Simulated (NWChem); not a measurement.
# UB3P86/6-31G run of SiH2SF (SMILES F[SiH2][S])

What is the vertical electron affinity of SiH2SF at UB3P86/6-31G? 

The results are computed with NWChem 7.3.0.

### 1 Starting point

SiH2SF: 5 atoms, total charge 0, spin state doublet. As SMILES, `F[SiH2][S]`. The coordinates come from a PBE0-D4/def2-TZVP relaxation.

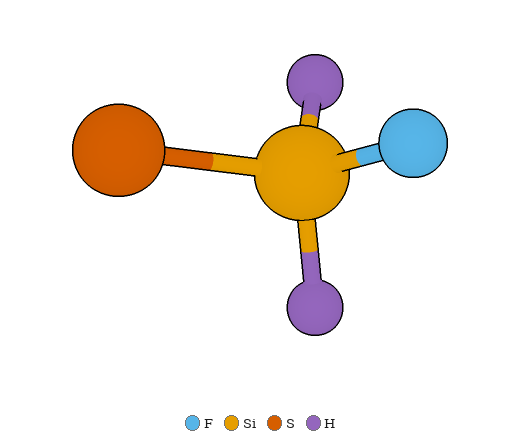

The structure, seen from a chosen angle (fluorine blue, silicon amber, sulfur orange, hydrogen purple).

### 2 A single-point energy at UB3P86/6-31G

Contents of mymol.nw:

```
start mymol
memory total 2200 mb
geometry units angstroms noautoz
  F    -0.324300   -0.023300    1.585400
  Si    0.086000   -0.081000    0.044500
  S    -1.148000    1.061300   -1.211000
  H    -0.023500   -1.493100   -0.391000
  H     1.459700    0.462600   -0.069300
end
basis
  * library 6-31G
end
dft
  xc b3p86
  mult 2
  grid coarse
  convergence energy 1e-08
  iterations 200
  mulliken
end
task dft
```

Run with:

```console
$ nwchem mymol.nw > mymol.out
```

The log of the run:

```text
[...]
 Group name             Cs
[...]
          Wavefunction type:  spin polarized.
          No. of atoms     :     5
          No. of electrons :    41
[...]
          Charge           :     0
          Spin multiplicity:     2
[...]
          AO basis - number of functions:    39
[...]
              XC Information
              --------------
                        B3P86 Method XC Functional
                     Hartree-Fock (Exact) Exchange  0.200
                        Slater Exchange Functional  0.800 local
                    Becke 1988 Exchange Functional  0.720 non-local
                Perdew 1986 Correlation Functional  0.810 non-local
                  VWN I RPA Correlation Functional  1.000 local
[...]
 d= 0,ls=0.0,diis     1   -789.3347195393 -9.32D+02  2.02D-02  1.21D-01     0.4
[...]
 d= 0,ls=0.0,diis    11   -789.4156824182 -2.15D-09  6.48D-07  5.87D-10     2.4
[...]
         Total DFT energy =     -789.415682418223
      One electron energy =    -1375.027701176268
           Coulomb energy =      501.633826925675
    Exchange-Corr. energy =      -58.665520244166
 Nuclear repulsion energy =      142.643712076535
[...]
      Total Density - Mulliken Population Analysis
     ---------------------------------------------
    Atom       Charge   Shell Charges
 -----------   ------   -------------------------------------------------------
    1 F    9     9.45   2.00  0.92  3.31  1.06  2.16
    2 Si  14    13.19   2.00  2.00  5.96  1.06  1.88  0.14  0.15
    3 S   16    16.18   2.00  2.00  5.97  1.41  2.94  0.58  1.29
    4 H    1     1.09   0.50  0.59
    5 H    1     1.09   0.50  0.59
[...]
      <S2> =      0.7514 (Exact =     0.7500)
[...]
```

It took 2.9 s on 1 thread of INTEL XEON PLATINUM 8581C at 2.10GHz (Emerald Rapids), shared host; peak memory 0.11 GiB.

### 3 The singlet anion at the same level

Contents of test.nw:

```
echo
start test
title "FH2SSi B3P86"
memory 2200 mb
charge -1

geometry units atomic noautosym nocenter noautoz
  F  -0.61283818 -0.04403062  2.99597180
  Si  0.16251645 -0.15306782  0.08409281
  S  -2.16940559  2.00556634 -2.28845834
  H  -0.04440856 -2.82155008 -0.73888291
  H   2.75843322  0.87418731 -0.13095802
end

basis cartesian
  F library 6-31G
  Si library 6-31G
  S library 6-31G
  H library 6-31G
end

dft
  xc b3p86
  grid coarse
  convergence energy 1e-08
  maxiter 150
  mulliken
end

task dft energy
```

Run with:

```console
$ nwchem test.nw > test.out
```

The log of the run:

```text
[...]
          Wavefunction type:  closed shell.
          No. of atoms     :     5
          No. of electrons :    42
[...]
          Charge           :    -1
          Spin multiplicity:     1
[...]
          AO basis - number of functions:    39
[...]
              XC Information
              --------------
                        B3P86 Method XC Functional
                     Hartree-Fock (Exact) Exchange  0.200
                        Slater Exchange Functional  0.800 local
                    Becke 1988 Exchange Functional  0.720 non-local
                Perdew 1986 Correlation Functional  0.810 non-local
                  VWN I RPA Correlation Functional  1.000 local
[...]
 d= 0,ls=0.0,diis     1   -789.4154390149 -9.32D+02  5.04D-02  5.85D-01     0.4
[...]
 d= 0,ls=0.0,diis    10   -789.5406342579 -7.56D-11  2.97D-07  3.17D-10     2.7
         Total DFT energy =     -789.540634257853
      One electron energy =    -1385.187818152129
           Coulomb energy =      511.966287629443
    Exchange-Corr. energy =      -58.962805366403
 Nuclear repulsion energy =      142.643701631235
[...]
      Total Density - Mulliken Population Analysis
     ---------------------------------------------
    Atom       Charge   Shell Charges
 -----------   ------   -------------------------------------------------------
    1 F    9     9.49   2.00  0.92  3.32  1.06  2.20
    2 Si  14    13.31   2.00  2.00  5.96  1.03  1.82  0.16  0.34
    3 S   16    16.81   2.00  2.00  5.97  1.32  3.00  0.65  1.88
    4 H    1     1.19   0.52  0.68
    5 H    1     1.19   0.52  0.68
[...]
```

Run time: 3.3 s. Hardware: 1 thread of INTEL XEON PLATINUM 8581C at 2.10GHz (Emerald Rapids), shared host; peak memory 0.11 GiB.

### 4 Results

At UB3P86/6-31G:

| quantity | value |
| --- | --- |
| doublet SiH2SF: total energy | -789.41568 Eh |
| doublet SiH2SF: dipole moment | 2.05 D |
| doublet SiH2SF: HOMO energy (highest over α and β) | -8.29 eV |
| doublet SiH2SF: LUMO energy (lowest over α and β) | -5.95 eV |
| doublet SiH2SF: ⟨S²⟩ | 0.751 |
| singlet anion: total energy | -789.54063 Eh |
| singlet anion: HOMO energy | -0.79 eV |
| singlet anion: LUMO energy | 5.20 eV |
| singlet anion: HOMO–LUMO gap (to an unbound level, set by the basis) | 5.99 eV |
| vertical electron affinity (to the singlet anion) | 3.400 eV |

**Reading.** At fixed nuclei the extra electron is bound by 3.40 eV (328 kJ/mol). Mulliken charges (doublet SiH2SF) run from -0.45 on F1 to +0.81 on Si2; they depend strongly on the basis. Mulliken charges (singlet anion) run from -0.81 on S3 to +0.69 on Si2.
